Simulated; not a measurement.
# Molecular dynamics of C₂H₄AlCl (part 1 of 3)

System: C₂H₄AlCl.
Method: RKS PBE0-D4/def2-mTZVP.

It belongs to a series of runs on one base structure; here: dynamics from the highest image of the converged band. Figures and captions count atoms from 1; the log counts them from 0 in places.

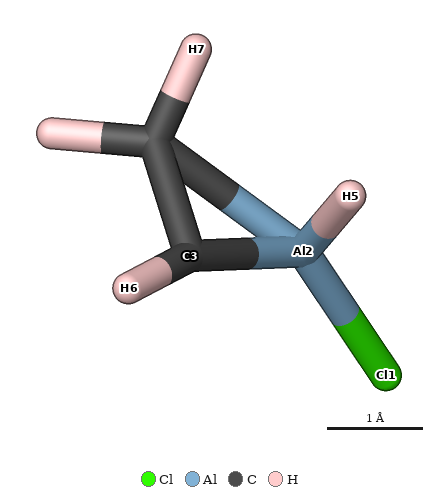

The structure as given in the input (stick view, seen at a tilt; atoms are numbered from 1 in the order of the input). Sticks mark near contacts. Bond lengths as drawn: Al–C 1.85 to 2.04 Å, Al–Cl 2.10 Å, Al–H 1.68 Å, C–C 1.48 Å and C–H 1.08 to 1.10 Å.

**The input**
```yaml
crystal:
  periodic: [false, false, false]
  atoms:
    - { symbol: Cl, position_ang: [0.262447, -0.77602, 3.117748] }
    - { symbol: Al, position_ang: [0.407846, -0.363435, 1.067865] }
    - { symbol: C, position_ang: [-0.236832, 0.849645, -0.170803] }
    - { symbol: C, position_ang: [-0.334007, -0.471108, -0.829711] }
    - { symbol: H, position_ang: [1.504768, 0.514117, 0.148718] }
    - { symbol: H, position_ang: [-0.699305, 1.725185, -0.63963] }
    - { symbol: H, position_ang: [0.46939, -0.914119, -1.40252] }
    - { symbol: H, position_ang: [-1.282107, -0.621263, -1.347468] }
basis:
  gaussian: { orbitals: def2-mTZVP }
hamiltonian:
  xc: pbe0
  dispersion: d4
md:
  timestep: 0.5
  n_steps: 200
  ensemble: nve
  temperature: 100.0
  initial_velocities: maxwell_boltzmann
  seed: 2772
```

Hardware: 2 threads of Arm Neoverse V1, 24 GiB of memory available, shared host.

Run as:
```bash
dft run input.yaml --threads 2 --pin off --max-ram 3072MiB --backend cpu --events-out ev --progress --plain --runs-dir out
```

**The program's output**
```
Engine: dft, aarch64-unknown-linux-gnu
Functional definition: PBE0
  parameter a = 0.25
  parameter kappa = 0.804
  parameter beta = 0.06672455060314922
  exchange = (1 - a)*pbe_x(kappa = kappa, mu = beta*pi^2/3) + a*exact_x
  correlation = pbe_c(beta = beta)
934 factors; integrals over basis functions are off by at most 4.3e-4 eV
mean field evaluation 1: about -21237.3801 eV, gradient 6.2e1 eV
mean field evaluation 2: about -21214.6610 eV, gradient 9.9e1 eV
mean field evaluation 4: about -21247.3015 eV, gradient 6.4e0 eV
mean field evaluation 8: about -21247.4698 eV, gradient 2.5e-1 eV
mean field evaluation 16: about -21247.4701 eV, gradient 7.7e-5 eV
mean field -21247.47005394 eV, -780.8301224300 hartree, gradient 1.5e-5 eV, S^2 0.000000; 0 other end points of the search recorded, 0 dependent functions left out
the calculation of the forces begins
reference -21247.47008538 eV, -780.8301235851 hartree; 23, 23 occupied and 71, 71 virtual orbitals, 934 factors
md step     0: t =     0.00 fs  T =   100.0 K  F+E_penalty+E_count = -21247.60227897 eV  E_kin = 0.077556 eV  conserved = -21247.52472297 eV  (29 SCF iters)
these checks for a lower state are left out or cut short: starts, cluster_reference, orbital_swaps, neighbouring_geometries, increment
934 factors; integrals over basis functions are off by at most 4.3e-4 eV
mean field -21247.46745858 eV, -780.8300270520 hartree, gradient 2.5e-5 eV, S^2 0.000000; 0 other end points of the search recorded, 0 dependent functions left out
the calculation of the forces begins
reference -21247.46749004 eV, -780.8300282083 hartree; 23, 23 occupied and 71, 71 virtual orbitals, 934 factors
md step     1: t =     0.50 fs  T =    96.8 K  F+E_penalty+E_count = -21247.59970806 eV  E_kin = 0.075064 eV  conserved = -21247.52464405 eV  (27 SCF iters)
[... from here on the SCF iterations and repeated set-up lines of each step are left out, up to the last step ...]
md step     2: t =     1.00 fs  T =    88.2 K  F+E_penalty+E_count = -21247.59287832 eV  E_kin = 0.068391 eV  conserved = -21247.52448706 eV  (27 SCF iters)
md step     3: t =     1.50 fs  T =    77.2 K  F+E_penalty+E_count = -21247.58418315 eV  E_kin = 0.059877 eV  conserved = -21247.52430586 eV  (28 SCF iters)
md step     4: t =     2.00 fs  T =    67.4 K  F+E_penalty+E_count = -21247.57644216 eV  E_kin = 0.052293 eV  conserved = -21247.52414931 eV  (28 SCF iters)
md step     5: t =     2.50 fs  T =    62.0 K  F+E_penalty+E_count = -21247.57211961 eV  E_kin = 0.048068 eV  conserved = -21247.52405202 eV  (27 SCF iters)
md step     6: t =     3.00 fs  T =    62.8 K  F+E_penalty+E_count = -21247.57275904 eV  E_kin = 0.048727 eV  conserved = -21247.52403162 eV  (27 SCF iters)
md step     7: t =     3.50 fs  T =    70.4 K  F+E_penalty+E_count = -21247.57869143 eV  E_kin = 0.054603 eV  conserved = -21247.52408843 eV  (28 SCF iters)
md step     8: t =     4.00 fs  T =    83.6 K  F+E_penalty+E_count = -21247.58902953 eV  E_kin = 0.064824 eV  conserved = -21247.52420557 eV  (27 SCF iters)
md step     9: t =     4.50 fs  T =   100.1 K  F+E_penalty+E_count = -21247.60194891 eV  E_kin = 0.077600 eV  conserved = -21247.52434910 eV  (27 SCF iters)
md step    10: t =     5.00 fs  T =   117.0 K  F+E_penalty+E_count = -21247.61524375 eV  E_kin = 0.090773 eV  conserved = -21247.52447089 eV  (28 SCF iters)
md step    11: t =     5.50 fs  T =   132.3 K  F+E_penalty+E_count = -21247.62709664 eV  E_kin = 0.102578 eV  conserved = -21247.52451822 eV  (27 SCF iters)
md step    12: t =     6.00 fs  T =   145.0 K  F+E_penalty+E_count = -21247.63689722 eV  E_kin = 0.112445 eV  conserved = -21247.52445241 eV  (27 SCF iters)
md step    13: t =     6.50 fs  T =   156.7 K  F+E_penalty+E_count = -21247.64581546 eV  E_kin = 0.121543 eV  conserved = -21247.52427230 eV  (27 SCF iters)
md step    14: t =     7.00 fs  T =   171.2 K  F+E_penalty+E_count = -21247.65677828 eV  E_kin = 0.132749 eV  conserved = -21247.52402941 eV  (28 SCF iters)
md step    15: t =     7.50 fs  T =   193.2 K  F+E_penalty+E_count = -21247.67364842 eV  E_kin = 0.149833 eV  conserved = -21247.52381570 eV  (28 SCF iters)
md step    16: t =     8.00 fs  T =   227.1 K  F+E_penalty+E_count = -21247.69981236 eV  E_kin = 0.176092 eV  conserved = -21247.52372085 eV  (27 SCF iters)
md step    17: t =     8.50 fs  T =   274.7 K  F+E_penalty+E_count = -21247.73683131 eV  E_kin = 0.213051 eV  conserved = -21247.52378067 eV  (27 SCF iters)
md step    18: t =     9.00 fs  T =   335.2 K  F+E_penalty+E_count = -21247.78391343 eV  E_kin = 0.259958 eV  conserved = -21247.52395564 eV  (27 SCF iters)
md step    19: t =     9.50 fs  T =   405.3 K  F+E_penalty+E_count = -21247.83851867 eV  E_kin = 0.314362 eV  conserved = -21247.52415638 eV  (33 SCF iters)
md step    20: t =    10.00 fs  T =   481.5 K  F+E_penalty+E_count = -21247.89772054 eV  E_kin = 0.373425 eV  conserved = -21247.52429533 eV  (29 SCF iters, 3 dispersion substeps)
md step    21: t =    10.50 fs  T =   561.2 K  F+E_penalty+E_count = -21247.95956268 eV  E_kin = 0.435236 eV  conserved = -21247.52432672 eV  (32 SCF iters, 3 dispersion substeps)
md step    22: t =    11.00 fs  T =   644.1 K  F+E_penalty+E_count = -21248.02380028 eV  E_kin = 0.499545 eV  conserved = -21247.52425495 eV  (32 SCF iters, 3 dispersion substeps)
md step    23: t =    11.50 fs  T =   732.0 K  F+E_penalty+E_count = -21248.09186586 eV  E_kin = 0.567746 eV  conserved = -21247.52412011 eV  (33 SCF iters, 3 dispersion substeps)
md step    24: t =    12.00 fs  T =   828.2 K  F+E_penalty+E_count = -21248.16626468 eV  E_kin = 0.642289 eV  conserved = -21247.52397553 eV  (32 SCF iters, 3 dispersion substeps)
md step    25: t =    12.50 fs  T =   935.9 K  F+E_penalty+E_count = -21248.24973586 eV  E_kin = 0.725866 eV  conserved = -21247.52387017 eV  (32 SCF iters, 3 dispersion substeps)
md step    26: t =    13.00 fs  T =  1058.1 K  F+E_penalty+E_count = -21248.34445856 eV  E_kin = 0.820619 eV  conserved = -21247.52383930 eV  (32 SCF iters, 3 dispersion substeps)
md step    27: t =    13.50 fs  T =  1196.0 K  F+E_penalty+E_count = -21248.45146451 eV  E_kin = 0.927564 eV  conserved = -21247.52390052 eV  (32 SCF iters, 3 dispersion substeps)
md step    28: t =    14.00 fs  T =  1349.1 K  F+E_penalty+E_count = -21248.57032482 eV  E_kin = 1.046271 eV  conserved = -21247.52405427 eV  (32 SCF iters, 3 dispersion substeps)
md step    29: t =    14.50 fs  T =  1514.8 K  F+E_penalty+E_count = -21248.69911838 eV  E_kin = 1.174834 eV  conserved = -21247.52428478 eV  (32 SCF iters, 3 dispersion substeps)
md step    30: t =    15.00 fs  T =  1689.2 K  F+E_penalty+E_count = -21248.83466358 eV  E_kin = 1.310101 eV  conserved = -21247.52456302 eV  (31 SCF iters, 3 dispersion substeps)
md step    31: t =    15.50 fs  T =  1867.2 K  F+E_penalty+E_count = -21248.97296451 eV  E_kin = 1.448112 eV  conserved = -21247.52485248 eV  (31 SCF iters, 3 dispersion substeps)
md step    32: t =    16.00 fs  T =  2043.2 K  F+E_penalty+E_count = -21249.10978012 eV  E_kin = 1.584662 eV  conserved = -21247.52511836 eV  (31 SCF iters, 3 dispersion substeps)
md step    33: t =    16.50 fs  T =  2212.4 K  F+E_penalty+E_count = -21249.24117188 eV  E_kin = 1.715833 eV  conserved = -21247.52533908 eV  (31 SCF iters, 3 dispersion substeps)
md step    34: t =    17.00 fs  T =  2370.3 K  F+E_penalty+E_count = -21249.36385532 eV  E_kin = 1.838339 eV  conserved = -21247.52551629 eV  (31 SCF iters, 3 dispersion substeps)
md step    35: t =    17.50 fs  T =  2513.7 K  F+E_penalty+E_count = -21249.47521688 eV  E_kin = 1.949543 eV  conserved = -21247.52567403 eV  (31 SCF iters, 3 dispersion substeps)
md step    36: t =    18.00 fs  T =  2639.6 K  F+E_penalty+E_count = -21249.57300354 eV  E_kin = 2.047159 eV  conserved = -21247.52584458 eV  (31 SCF iters, 3 dispersion substeps)
md step    37: t =    18.50 fs  T =  2744.9 K  F+E_penalty+E_count = -21249.65489105 eV  E_kin = 2.128846 eV  conserved = -21247.52604531 eV  (31 SCF iters, 3 dispersion substeps)
md step    38: t =    19.00 fs  T =  2826.3 K  F+E_penalty+E_count = -21249.71825321 eV  E_kin = 2.191991 eV  conserved = -21247.52626230 eV  (31 SCF iters, 3 dispersion substeps)
md step    39: t =    19.50 fs  T =  2880.4 K  F+E_penalty+E_count = -21249.76036550 eV  E_kin = 2.233914 eV  conserved = -21247.52645139 eV  (27 SCF iters, 3 dispersion substeps)
md step    40: t =    20.00 fs  T =  2904.3 K  F+E_penalty+E_count = -21249.77902444 eV  E_kin = 2.252467 eV  conserved = -21247.52655758 eV  (30 SCF iters, 3 dispersion substeps)
md step    41: t =    20.50 fs  T =  2897.0 K  F+E_penalty+E_count = -21249.77331421 eV  E_kin = 2.246775 eV  conserved = -21247.52653923 eV  (30 SCF iters, 3 dispersion substeps)
md step    42: t =    21.00 fs  T =  2859.6 K  F+E_penalty+E_count = -21249.74418004 eV  E_kin = 2.217796 eV  conserved = -21247.52638398 eV  (30 SCF iters, 3 dispersion substeps)
md step    43: t =    21.50 fs  T =  2796.0 K  F+E_penalty+E_count = -21249.69458451 eV  E_kin = 2.168475 eV  conserved = -21247.52610941 eV  (30 SCF iters, 3 dispersion substeps)
md step    44: t =    22.00 fs  T =  2712.2 K  F+E_penalty+E_count = -21249.62922693 eV  E_kin = 2.103473 eV  conserved = -21247.52575440 eV  (30 SCF iters, 3 dispersion substeps)
md step    45: t =    22.50 fs  T =  2615.6 K  F+E_penalty+E_count = -21249.55394918 eV  E_kin = 2.028582 eV  conserved = -21247.52536720 eV  (30 SCF iters, 3 dispersion substeps)
md step    46: t =    23.00 fs  T =  2514.3 K  F+E_penalty+E_count = -21249.47499912 eV  E_kin = 1.950004 eV  conserved = -21247.52499543 eV  (30 SCF iters, 3 dispersion substeps)
md step    47: t =    23.50 fs  T =  2415.8 K  F+E_penalty+E_count = -21249.39830065 eV  E_kin = 1.873621 eV  conserved = -21247.52467950 eV  (30 SCF iters, 3 dispersion substeps)
md step    48: t =    24.00 fs  T =  2326.6 K  F+E_penalty+E_count = -21249.32883398 eV  E_kin = 1.804385 eV  conserved = -21247.52444860 eV  (30 SCF iters, 3 dispersion substeps)
md step    49: t =    24.50 fs  T =  2251.1 K  F+E_penalty+E_count = -21249.27019050 eV  E_kin = 1.745871 eV  conserved = -21247.52431902 eV  (30 SCF iters, 3 dispersion substeps)
md step    50: t =    25.00 fs  T =  2192.0 K  F+E_penalty+E_count = -21249.22433729 eV  E_kin = 1.700045 eV  conserved = -21247.52429227 eV  (31 SCF iters, 3 dispersion substeps)
md step    51: t =    25.50 fs  T =  2149.7 K  F+E_penalty+E_count = -21249.19161000 eV  E_kin = 1.667254 eV  conserved = -21247.52435617 eV  (31 SCF iters, 3 dispersion substeps)
md step    52: t =    26.00 fs  T =  2122.9 K  F+E_penalty+E_count = -21249.17092433 eV  E_kin = 1.646438 eV  conserved = -21247.52448637 eV  (30 SCF iters, 3 dispersion substeps)
md step    53: t =    26.50 fs  T =  2108.8 K  F+E_penalty+E_count = -21249.16017815 eV  E_kin = 1.635529 eV  conserved = -21247.52464941 eV  (31 SCF iters, 3 dispersion substeps)
md step    54: t =    27.00 fs  T =  2104.3 K  F+E_penalty+E_count = -21249.15679365 eV  E_kin = 1.631987 eV  conserved = -21247.52480668 eV  (31 SCF iters, 3 dispersion substeps)
md step    55: t =    27.50 fs  T =  2106.1 K  F+E_penalty+E_count = -21249.15833158 eV  E_kin = 1.633412 eV  conserved = -21247.52491939 eV  (30 SCF iters, 3 dispersion substeps)
md step    56: t =    28.00 fs  T =  2112.2 K  F+E_penalty+E_count = -21249.16309317 eV  E_kin = 1.638138 eV  conserved = -21247.52495546 eV  (30 SCF iters, 3 dispersion substeps)
md step    57: t =    28.50 fs  T =  2121.9 K  F+E_penalty+E_count = -21249.17059440 eV  E_kin = 1.645693 eV  conserved = -21247.52490119 eV  (27 SCF iters, 3 dispersion substeps)
md step    58: t =    29.00 fs  T =  2136.5 K  F+E_penalty+E_count = -21249.18173814 eV  E_kin = 1.656963 eV  conserved = -21247.52477540 eV  (30 SCF iters, 3 dispersion substeps)
md step    59: t =    29.50 fs  T =  2158.2 K  F+E_penalty+E_count = -21249.19847589 eV  E_kin = 1.673837 eV  conserved = -21247.52463925 eV  (32 SCF iters, 3 dispersion substeps)
md step    60: t =    30.00 fs  T =  2189.7 K  F+E_penalty+E_count = -21249.22284930 eV  E_kin = 1.698267 eV  conserved = -21247.52458201 eV  (32 SCF iters, 3 dispersion substeps)
md step    61: t =    30.50 fs  T =  2231.9 K  F+E_penalty+E_count = -21249.25565003 eV  E_kin = 1.730973 eV  conserved = -21247.52467728 eV  (31 SCF iters, 3 dispersion substeps)
md step    62: t =    31.00 fs  T =  2282.8 K  F+E_penalty+E_count = -21249.29535854 eV  E_kin = 1.770428 eV  conserved = -21247.52493043 eV  (31 SCF iters, 3 dispersion substeps)
md step    63: t =    31.50 fs  T =  2337.5 K  F+E_penalty+E_count = -21249.33810088 eV  E_kin = 1.812836 eV  conserved = -21247.52526458 eV  (31 SCF iters, 3 dispersion substeps)
md step    64: t =    32.00 fs  T =  2389.6 K  F+E_penalty+E_count = -21249.37881350 eV  E_kin = 1.853252 eV  conserved = -21247.52556115 eV  (30 SCF iters, 3 dispersion substeps)
md step    65: t =    32.50 fs  T =  2433.5 K  F+E_penalty+E_count = -21249.41302382 eV  E_kin = 1.887300 eV  conserved = -21247.52572376 eV  (31 SCF iters, 3 dispersion substeps)
md step    66: t =    33.00 fs  T =  2466.1 K  F+E_penalty+E_count = -21249.43830804 eV  E_kin = 1.912589 eV  conserved = -21247.52571952 eV  (30 SCF iters, 3 dispersion substeps)
md step    67: t =    33.50 fs  T =  2487.5 K  F+E_penalty+E_count = -21249.45480831 eV  E_kin = 1.929230 eV  conserved = -21247.52557810 eV  (31 SCF iters, 3 dispersion substeps)
md step    68: t =    34.00 fs  T =  2500.7 K  F+E_penalty+E_count = -21249.46479819 eV  E_kin = 1.939434 eV  conserved = -21247.52536373 eV  (31 SCF iters, 3 dispersion substeps)
md step    69: t =    34.50 fs  T =  2509.9 K  F+E_penalty+E_count = -21249.47169142 eV  E_kin = 1.946545 eV  conserved = -21247.52514617 eV  (31 SCF iters, 3 dispersion substeps)
md step    70: t =    35.00 fs  T =  2519.4 K  F+E_penalty+E_count = -21249.47893843 eV  E_kin = 1.953956 eV  conserved = -21247.52498225 eV  (31 SCF iters, 3 dispersion substeps)
md step    71: t =    35.50 fs  T =  2532.6 K  F+E_penalty+E_count = -21249.48910644 eV  E_kin = 1.964197 eV  conserved = -21247.52490909 eV  (31 SCF iters, 3 dispersion substeps)
md step    72: t =    36.00 fs  T =  2550.8 K  F+E_penalty+E_count = -21249.50326703 eV  E_kin = 1.978323 eV  conserved = -21247.52494373 eV  (31 SCF iters, 3 dispersion substeps)
md step    73: t =    36.50 fs  T =  2573.1 K  F+E_penalty+E_count = -21249.52071261 eV  E_kin = 1.995628 eV  conserved = -21247.52508473 eV  (31 SCF iters, 3 dispersion substeps)
md step    74: t =    37.00 fs  T =  2596.4 K  F+E_penalty+E_count = -21249.53898477 eV  E_kin = 2.013671 eV  conserved = -21247.52531371 eV  (31 SCF iters, 3 dispersion substeps)
md step    75: t =    37.50 fs  T =  2615.7 K  F+E_penalty+E_count = -21249.55419610 eV  E_kin = 2.028601 eV  conserved = -21247.52559495 eV  (28 SCF iters, 3 dispersion substeps)
md step    76: t =    38.00 fs  T =  2624.9 K  F+E_penalty+E_count = -21249.56164398 eV  E_kin = 2.035769 eV  conserved = -21247.52587450 eV  (31 SCF iters, 3 dispersion substeps)
md step    77: t =    38.50 fs  T =  2618.3 K  F+E_penalty+E_count = -21249.55671803 eV  E_kin = 2.030637 eV  conserved = -21247.52608126 eV  (31 SCF iters, 3 dispersion substeps)
md step    78: t =    39.00 fs  T =  2591.6 K  F+E_penalty+E_count = -21249.53605913 eV  E_kin = 2.009922 eV  conserved = -21247.52613664 eV  (30 SCF iters, 3 dispersion substeps)
md step    79: t =    39.50 fs  T =  2543.7 K  F+E_penalty+E_count = -21249.49879230 eV  E_kin = 1.972812 eV  conserved = -21247.52597981 eV  (31 SCF iters, 3 dispersion substeps)
md step    80: t =    40.00 fs  T =  2478.0 K  F+E_penalty+E_count = -21249.44741984 eV  E_kin = 1.921810 eV  conserved = -21247.52560996 eV  (31 SCF iters, 3 dispersion substeps)
md step    81: t =    40.50 fs  T =  2401.6 K  F+E_penalty+E_count = -21249.38773652 eV  E_kin = 1.862612 eV  conserved = -21247.52512490 eV  (32 SCF iters, 3 dispersion substeps)
md step    82: t =    41.00 fs  T =  2324.2 K  F+E_penalty+E_count = -21249.32724230 eV  E_kin = 1.802533 eV  conserved = -21247.52470973 eV  (32 SCF iters, 3 dispersion substeps)
md step    83: t =    41.50 fs  T =  2253.6 K  F+E_penalty+E_count = -21249.27230874 eV  E_kin = 1.747766 eV  conserved = -21247.52454316 eV  (32 SCF iters, 3 dispersion substeps)
md step    84: t =    42.00 fs  T =  2193.0 K  F+E_penalty+E_count = -21249.22551044 eV  E_kin = 1.700837 eV  conserved = -21247.52467350 eV  (32 SCF iters, 3 dispersion substeps)
md step    85: t =    42.50 fs  T =  2140.3 K  F+E_penalty+E_count = -21249.18491007 eV  E_kin = 1.659934 eV  conserved = -21247.52497628 eV  (32 SCF iters, 3 dispersion substeps)
md step    86: t =    43.00 fs  T =  2089.7 K  F+E_penalty+E_count = -21249.14589222 eV  E_kin = 1.620651 eV  conserved = -21247.52524155 eV  (32 SCF iters, 3 dispersion substeps)
md step    87: t =    43.50 fs  T =  2035.9 K  F+E_penalty+E_count = -21249.10429668 eV  E_kin = 1.578987 eV  conserved = -21247.52530919 eV  (32 SCF iters, 3 dispersion substeps)
md step    88: t =    44.00 fs  T =  1977.6 K  F+E_penalty+E_count = -21249.05888406 eV  E_kin = 1.533743 eV  conserved = -21247.52514073 eV  (32 SCF iters, 3 dispersion substeps)
md step    89: t =    44.50 fs  T =  1917.6 K  F+E_penalty+E_count = -21249.01202490 eV  E_kin = 1.487225 eV  conserved = -21247.52479995 eV  (32 SCF iters, 3 dispersion substeps)
md step    90: t =    45.00 fs  T =  1862.4 K  F+E_penalty+E_count = -21248.96881195 eV  E_kin = 1.444418 eV  conserved = -21247.52439397 eV  (32 SCF iters, 3 dispersion substeps)
md step    91: t =    45.50 fs  T =  1819.9 K  F+E_penalty+E_count = -21248.93545011 eV  E_kin = 1.411428 eV  conserved = -21247.52402251 eV  (32 SCF iters, 3 dispersion substeps)
md step    92: t =    46.00 fs  T =  1797.3 K  F+E_penalty+E_count = -21248.91769253 eV  E_kin = 1.393937 eV  conserved = -21247.52375538 eV  (31 SCF iters, 3 dispersion substeps)
md step    93: t =    46.50 fs  T =  1800.1 K  F+E_penalty+E_count = -21248.91970272 eV  E_kin = 1.396072 eV  conserved = -21247.52363066 eV  (28 SCF iters, 3 dispersion substeps)
md step    94: t =    47.00 fs  T =  1830.6 K  F+E_penalty+E_count = -21248.94340814 eV  E_kin = 1.419748 eV  conserved = -21247.52366063 eV  (31 SCF iters, 3 dispersion substeps)
md step    95: t =    47.50 fs  T =  1888.2 K  F+E_penalty+E_count = -21248.98827178 eV  E_kin = 1.464433 eV  conserved = -21247.52383833 eV  (31 SCF iters, 3 dispersion substeps)
md step    96: t =    48.00 fs  T =  1969.2 K  F+E_penalty+E_count = -21249.05139166 eV  E_kin = 1.527251 eV  conserved = -21247.52414062 eV  (31 SCF iters, 3 dispersion substeps)
md step    97: t =    48.50 fs  T =  2067.3 K  F+E_penalty+E_count = -21249.12788021 eV  E_kin = 1.603353 eV  conserved = -21247.52452767 eV  (31 SCF iters, 3 dispersion substeps)
md step    98: t =    49.00 fs  T =  2174.7 K  F+E_penalty+E_count = -21249.21152397 eV  E_kin = 1.686583 eV  conserved = -21247.52494082 eV  (31 SCF iters, 3 dispersion substeps)
md step    99: t =    49.50 fs  T =  2282.8 K  F+E_penalty+E_count = -21249.29573875 eV  E_kin = 1.770434 eV  conserved = -21247.52530493 eV  (31 SCF iters, 3 dispersion substeps)
md step   100: t =    50.00 fs  T =  2384.4 K  F+E_penalty+E_count = -21249.37476737 eV  E_kin = 1.849226 eV  conserved = -21247.52554154 eV  (31 SCF iters, 3 dispersion substeps)
md step   101: t =    50.50 fs  T =  2474.7 K  F+E_penalty+E_count = -21249.44489754 eV  E_kin = 1.919299 eV  conserved = -21247.52559852 eV  (31 SCF iters, 3 dispersion substeps)
md step   102: t =    51.00 fs  T =  2552.7 K  F+E_penalty+E_count = -21249.50524427 eV  E_kin = 1.979758 eV  conserved = -21247.52548594 eV  (31 SCF iters, 3 dispersion substeps)
```

The PBE0-D4/def2-mTZVP dynamics run behind this (8 atoms in its input) took 7 min of wall time on 2 threads of Arm Neoverse V1. The machine was shared with other jobs. The program was a development build.
